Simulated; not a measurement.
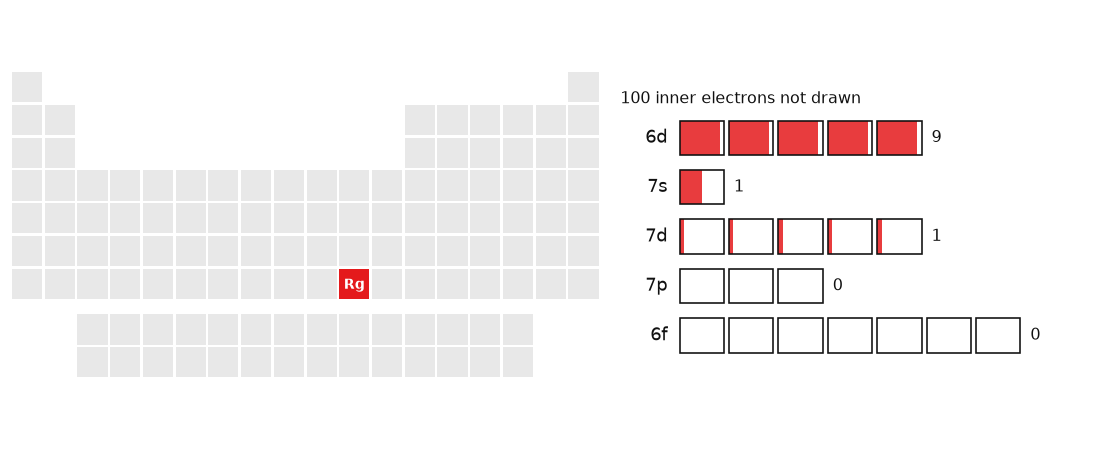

Figure 1. Left, the place of roentgenium in the periodic table; right, the outer shells as the input fills them: a box for each of the 2l + 1 orbitals, shaded by the share of the shell that is filled, with the electron count at the right.

## Rg: atomic calculation

System: atomic roentgenium (Rg) in the configuration [Rn] 5f14 6d9 7s1 7d1 (open shells shared over both j by 2j + 1).
Method: Dirac Kohn-Sham, PBE, spin-unpolarised, spherical densities, finite nucleus (the in-house radial solver).

### Input
```
Z 111
configuration [Rn] 5f14 6d9 7s1 7d1 7p0 6f0
relativity Dirac
functional pbe,pbe
spin unpolarised
j_filling average
nucleus finite rms 6.0522 fm
c 137.035999084
```

Energies in input and log are in hartree, lengths in bohr (the nuclear radius in fm).

Hardware: 1 CPU thread, shared host.

The run was one of a batch that the task file lists, launched with:
```bash
python <driver script> task.json out
```

### The program's output
```
1s1/2   1   2.0000       -6861.82093093
2s1/2   1   2.0000       -1387.74530079
2p1/2   1   2.0000       -1352.44362095
2p3/2   1   4.0000        -973.96619213
3s1/2   1   2.0000        -370.69836297
3p1/2   1   2.0000        -353.21957745
3p3/2   1   4.0000        -261.94665801
3d3/2   1   4.0000        -234.28032781
3d5/2   1   6.0000        -218.49765196
4s1/2   1   2.0000        -105.21852133
4p1/2   1   2.0000         -96.64557350
4p3/2   1   4.0000         -70.75548880
4d3/2   1   4.0000         -57.34618279
4d5/2   1   6.0000         -53.12183666
4f5/2   1   6.0000         -35.51314487
4f7/2   1   8.0000         -34.27572512
5s1/2   1   2.0000         -26.99597304
5p1/2   1   2.0000         -23.18036159
5p3/2   1   4.0000         -15.83978044
5d3/2   1   4.0000         -10.26432721
5d5/2   1   6.0000          -9.21908454
5f5/2   1   6.0000          -2.68863763
5f7/2   1   8.0000          -2.47456598
6s1/2   1   2.0000          -4.86424675
6p1/2   1   2.0000          -3.51597935
6p3/2   1   4.0000          -2.04337896
6d3/2   1   3.6000          -0.55281878
6d5/2   1   5.4000          -0.44441857
7s1/2   1   1.0000          -0.51696389
7d3/2   1   0.4000          -0.02704275
7d5/2   1   0.6000          -0.02605825
7p1/2   1   0.0000          -0.25725872
7p3/2   1   0.0000          -0.14283684
6f5/2   1   0.0000          -0.00059746
6f7/2   1   0.0000          -0.00059667
Etot -46197.03536571754
Ekin 65257.12148427328
Encl -127282.34747847289
Eh 16518.24345346702
Exc -690.0528249849551
err 1.6091777185674963e-08
it 16
```

### Orbitals

```csv
orbital,occupation,energy (eV),⟨r⟩ (bohr),outer maximum (bohr)
1s,2,−186719.7,0.009997,0.00541
2s,2,−37762.5,0.04099,0.0353
2p1/2,2,−36801.9,0.03187,0.0231
2p3/2,4,−26503.0,0.04508,0.0349
3s,2,−10087.2,0.1085,0.101
3p1/2,2,−9611.6,0.1003,0.0922
3p3/2,4,−7127.9,0.1239,0.115
3d3/2,4,−6375.1,0.1056,0.0871
3d5/2,6,−5945.6,0.1120,0.0928
4s,2,−2863.1,0.2330,0.225
4p1/2,2,−2629.9,0.2284,0.219
4p3/2,4,−1925.4,0.2715,0.261
4d3/2,4,−1560.5,0.2630,0.247
4d5/2,6,−1445.5,0.2745,0.258
4f5/2,6,−966.362,0.2539,0.211
4f7/2,8,−932.690,0.2593,0.216
5s,2,−734.598,0.4622,0.448
5p1/2,2,−630.770,0.4700,0.453
5p3/2,4,−431.022,0.5552,0.532
5d3/2,4,−279.307,0.5888,0.551
5d5/2,6,−250.864,0.6146,0.573
6s,2,−132.363,0.9540,0.894
6p1/2,2,−95.675,1.022,0.941
5f5/2,6,−73.162,0.7230,0.621
5f7/2,8,−67.336,0.7408,0.634
6p3/2,4,−55.603,1.262,1.14
6d3/2,3.6,−15.043,1.693,1.39
7s,1,−14.067,2.422,2.10
6d5/2,5.4,−12.093,1.830,1.47
7p1/2,0,−7.000,3.011,2.49
7p3/2,0,−3.887,4.108,3.31
7d3/2,0.4,−0.736,10.20,9.21
7d5/2,0.6,−0.709,10.48,9.47
```

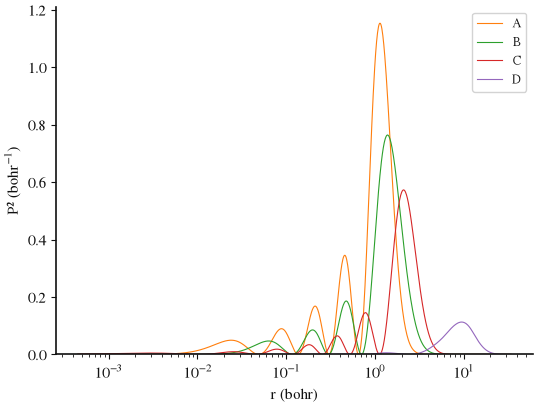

Figure 2. The radial probability densities P² (large components) of 7s, 7d5/2, 6p3/2 and 6d3/2. A is 6p3/2; B is 6d3/2; C is 7s; D is 7d5/2. 6p3/2: outer maximum at 1.14 bohr, ⟨r⟩ = 1.26 bohr, 4 nodes, eigenvalue −55.6 eV; 6d3/2: outer maximum at 1.39 bohr, ⟨r⟩ = 1.69 bohr, 3 nodes, eigenvalue −15.0 eV; 7s: outer maximum at 2.10 bohr, ⟨r⟩ = 2.42 bohr, 6 nodes, eigenvalue −14.1 eV; 7d5/2: outer maximum at 9.47 bohr, ⟨r⟩ = 10.5 bohr, 4 nodes, eigenvalue −0.709 eV.

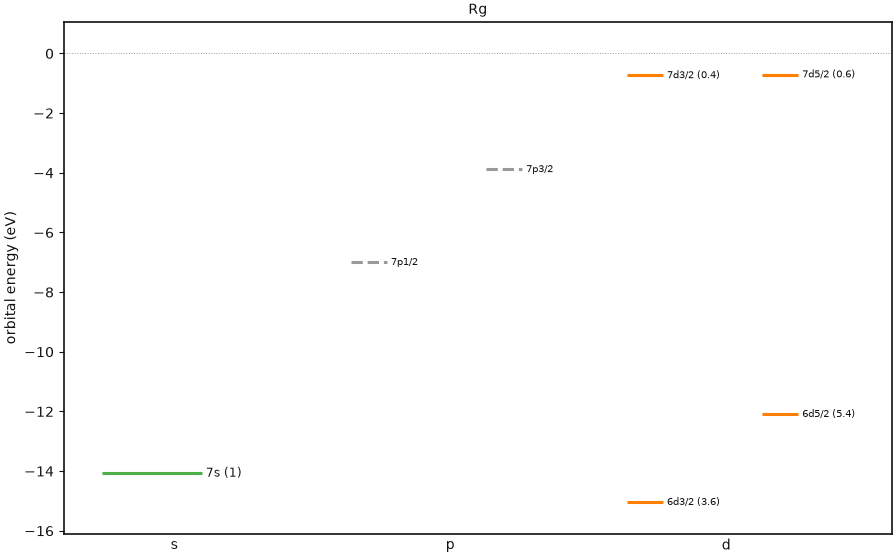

Figure 3. The outer levels are drawn by angular momentum (occupations in brackets, the lower j at the left of each column, empty levels dashed). The highest occupied level is 7d5/2 at −0.709 eV. From the top down the occupied levels run 7d5/2 (−0.709 eV), 7d3/2 (−0.736 eV), 6d5/2 (−12.1 eV), 7s (−14.1 eV), 6d3/2 (−15.0 eV). The lowest empty level drawn is 7p1/2 at −7.00 eV, below the highest occupied one, so this filling isn't the aufbau one. Spin-orbit splittings: 7d 0.0268 eV, 7p 3.11 eV, 6d 2.95 eV. The order isn't aufbau: the empty 7p1/2 and 7p3/2 levels lie under the highest occupied one.

### Summary

```
                       quantity                 value
                        outcome             converged
                   total energy   −46197.0354 hartree
                 kinetic energy    65257.1215 hartree
        electron–nucleus energy  −127282.3475 hartree
                 Hartree energy    16518.2435 hartree
    exchange–correlation energy   −690.052825 hartree
radius at density 0.001 e/bohr³             4.13 bohr
                 SCF iterations                    16
```

Cost: the run behind this took 0.28 s on one thread (processor not recorded).
